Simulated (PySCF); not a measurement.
## EPR calculation of C$_{7}$H$_{7}$OS

System: C$_{7}$H$_{7}$OS, multiplicity 2.
Method: UKS B3LYP, pcH-1 on C H O S, non-relativistic, mean-field spin-orbit, GIAO (PySCF 2.14.0).

It belongs to a series of runs on one base structure; here: X = H replaced by OCH3.

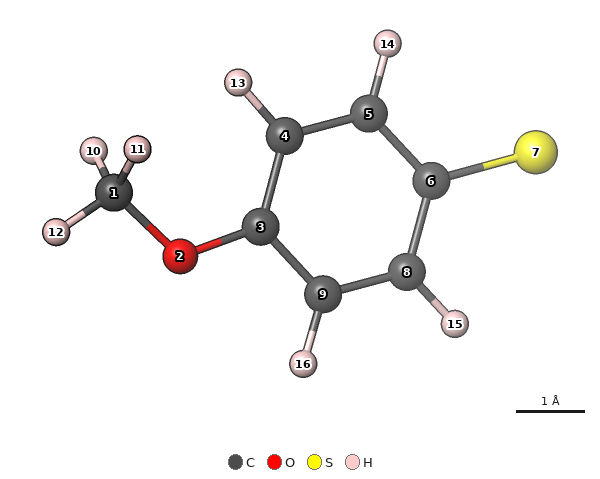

**Figure 1.** The structure (ball-and-stick view, seen at a tilt; atoms are numbered from 1 in the order of the input). Bond lengths as drawn: C–C 1.37 to 1.40 Å, C–H 1.08 to 1.09 Å, C–O 1.35 to 1.41 Å and C–S 1.71 Å.

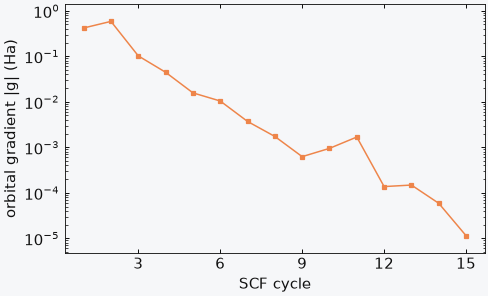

**Figure 2.** Convergence of the self-consistent field: orbital gradient |g| against the SCF cycle. All cycles printed in the log are drawn one after another.

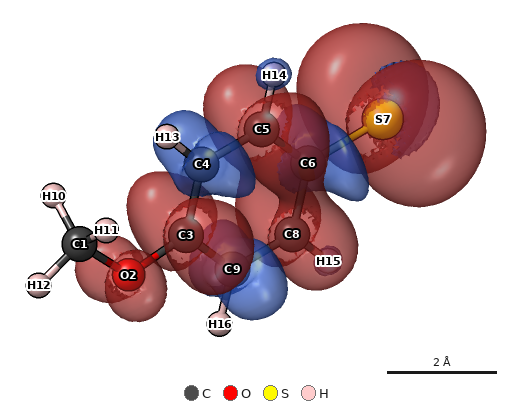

**Figure 3.** Isosurfaces of the spin density at +0.004 (red) and −0.004 e/Å³ (blue), seen at a tilt. The unpaired spin (1 electron) lies mostly on S7 (about 0.7), C3 (about 0.1), C5 (about 0.1) and C8 (about 0.1), in electrons by Hirshfeld's partition.

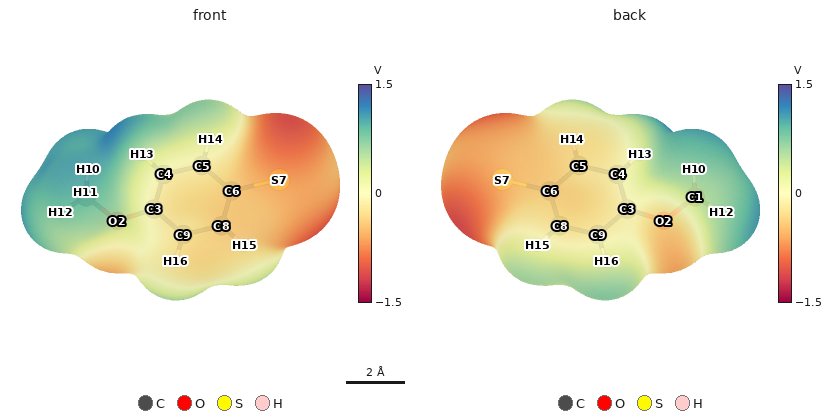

**Figure 4.** The electrostatic potential painted on the density surface at 0.001 e/bohr³, seen at a tilt and from behind; red is negative and blue positive. A positive charge is drawn to the negative regions and a negative charge to the positive ones.

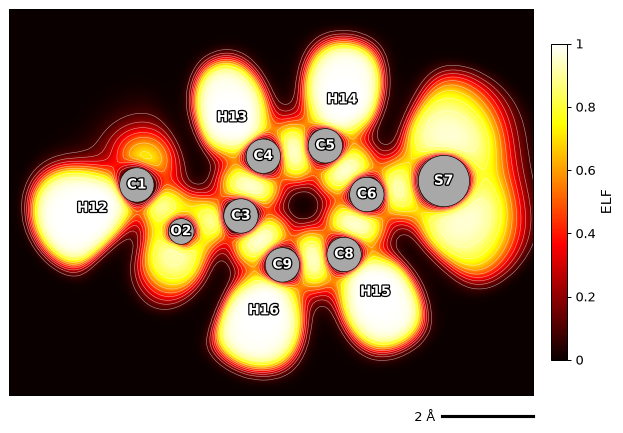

**Figure 5.** ELF on the plane of atoms C9, C8 and H15. Grey discs, where drawn, cover atomic cores. Atoms in the plane: C, O, S and H. C–O (1.35 Å): the ELF peaks at about 0.90 between the atoms (a shared but strongly polarised pair). C–S (1.71 Å): the ELF peaks at about 0.90 between the atoms, as expected for localised, shared-pair bonding. C–H (1.08 Å): the ELF climbs to about 1 towards the hydrogen, as it does in any bond to H (a covalent bond by its length). C–O (1.41 Å): the ELF peaks at about 0.90 between the atoms, which marks a polar covalent bond.

The input and output of the run follow.

### Input file
```
{"job": {"kind": "epr", "basis": "pcH-1"}, "charge": 0, "multiplicity": 2}
C      2.132488    -0.530146    -1.623827
O      1.145634     0.457139    -1.433594
C      0.235713     0.295729    -0.447767
C      0.183893    -0.792704     0.427412
C     -0.791241    -0.851066     1.397731
C     -1.742160     0.169209     1.525155
S     -2.953224     0.084810     2.735055
C     -1.685604     1.260670     0.642939
C     -0.715731     1.320145    -0.323267
H      1.687128    -1.498456    -1.871851
H      2.767217    -0.635086    -0.738768
H      2.735675    -0.185295    -2.461907
H      0.900742    -1.595772     0.356410
H     -0.833751    -1.690593     2.074825
H     -2.416156     2.049114     0.738388
H     -0.658223     2.151245    -1.008345
```

The first line tells a small driver script what to run in PySCF; the rest is the geometry in Å.

Command:
```bash
OMP_NUM_THREADS=1 python <driver script> task.json out
```

### Log
```
UKS, coarse grid
  cycle   1  E = -744.28301995  |g| = 4.18e-01
  cycle   2  E = -744.22356045  |g| = 5.84e-01
  cycle   3  E = -744.35854880  |g| = 1.02e-01
  cycle   4  E = -744.36281823  |g| = 4.45e-02
  cycle   5  E = -744.36381985  |g| = 1.57e-02
  cycle   6  E = -744.36396520  |g| = 1.04e-02
  cycle   7  E = -744.36403585  |g| = 3.70e-03
  cycle   8  E = -744.36404827  |g| = 1.73e-03
  cycle   9  E = -744.36405244  |g| = 6.23e-04
UKS, final grid
  cycle   1  E = -744.36416504  |g| = 9.47e-04
  cycle   2  E = -744.36416412  |g| = 1.68e-03
  cycle   3  E = -744.36416568  |g| = 1.37e-04
  cycle   4  E = -744.36416571  |g| = 1.48e-04
  cycle   5  E = -744.36416574  |g| = 5.88e-05
  cycle   6  E = -744.36416575  |g| = 1.14e-05
E = -744.36416575 Eh   <S^2> = 0.7630 (exact 0.7500)
g shifts (ppm)      1          2          3
  rmc          -218       -218       -218
  gc             -4         46         46
  oz_so          69      10399     114005
  total        -153      10228     113833
hyperfine (MHz)  atom isotope    a_iso     a_fc   dipolar eigenvalues
    0   13C      -1.81      -1.81     -0.46     -0.21      0.67
    1   17O      -7.02      -7.02    -20.50      9.94     10.56
    2   13C      14.32      14.32    -14.43    -13.50     27.93
    3   13C     -12.82     -12.82     -7.37      3.21      4.16
    4   13C      11.62      11.62    -12.75    -12.36     25.11
    5   13C     -19.53     -19.53     -1.90      0.14      1.76
    6   33S      14.47      14.47    -65.51    -65.32    130.83
    7   13C       8.97       8.97     -9.83     -9.42     19.26
    8   13C     -11.81     -11.81     -7.59      3.43      4.15
    9    1H       5.02       5.02     -0.98     -0.69      1.67
   10    1H       5.04       5.04     -0.98     -0.69      1.67
   11    1H      -0.32      -0.32     -0.92     -0.78      1.70
   12    1H       2.70       2.70     -1.81      0.22      1.59
   13    1H     -10.88     -10.88     -3.58     -2.20      5.78
   14    1H      -8.61      -8.61     -2.48     -2.16      4.64
   15    1H       2.83       2.83     -1.77      0.00      1.76
```

### Results in brief

```json
{"quantity": "outcome", "value": "converged"}
{"quantity": "total energy", "value": "−744.364166 hartree"}
{"quantity": "⟨S²⟩", "value": "0.763"}
{"quantity": "isotropic g", "value": "2.0436"}
{"quantity": "hardware", "value": "1 CPU thread, shared host"}
{"quantity": "wall time", "value": "2.1 min"}
{"quantity": "peak memory", "value": "1.1 GiB"}
```

Checks after the run noted: orbitally degenerate or nearly so: second-order g, spin-orbit hyperfine and D do not apply.

Hardware: one thread of Arm Neoverse V2. The machine was shared with other jobs.
